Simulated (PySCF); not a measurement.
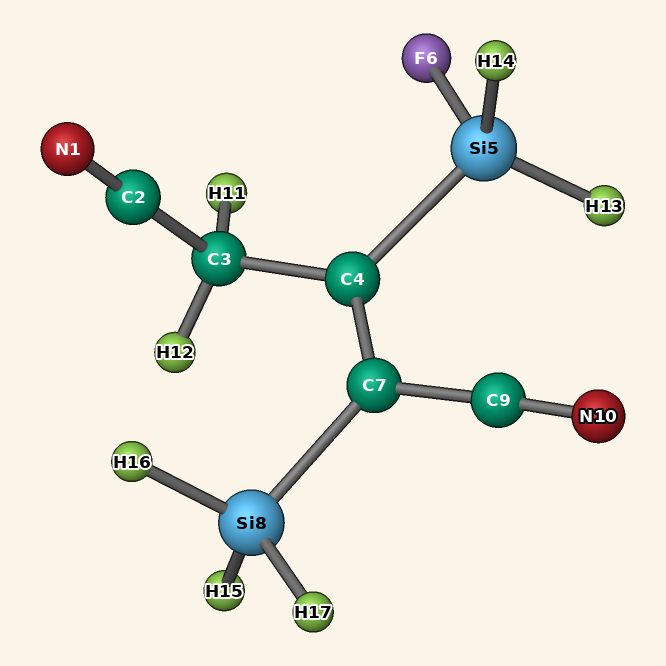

The questions are on isotropic NMR shieldings of the N atoms. The computed structure is the end point of a GFN2-xTB optimisation. No frequency run is at hand to confirm it as a minimum. Method: GIAO PBE0/pcSseg-1 NMR shielding, non-relativistic, gas phase (PySCF 2.14.0).

Give the isotropic NMR shieldings of the N atoms atom by atom.

```csv
atom,σ (ppm)
N1,−38.0
N10,−68.6
```

The geometry is semi-empirical. Around Si such bond lengths and angles can be off by a tenth of an ångström or more and by several degrees, and values that hang on the shape move with them.

Cost: the PBE0/pcSseg-1 NMR shielding run behind this (17 atoms in its input) took 79 s on one thread of Arm Neoverse N1, with a peak memory of 0.91 GiB. The host was shared with other jobs, which can slow a run.
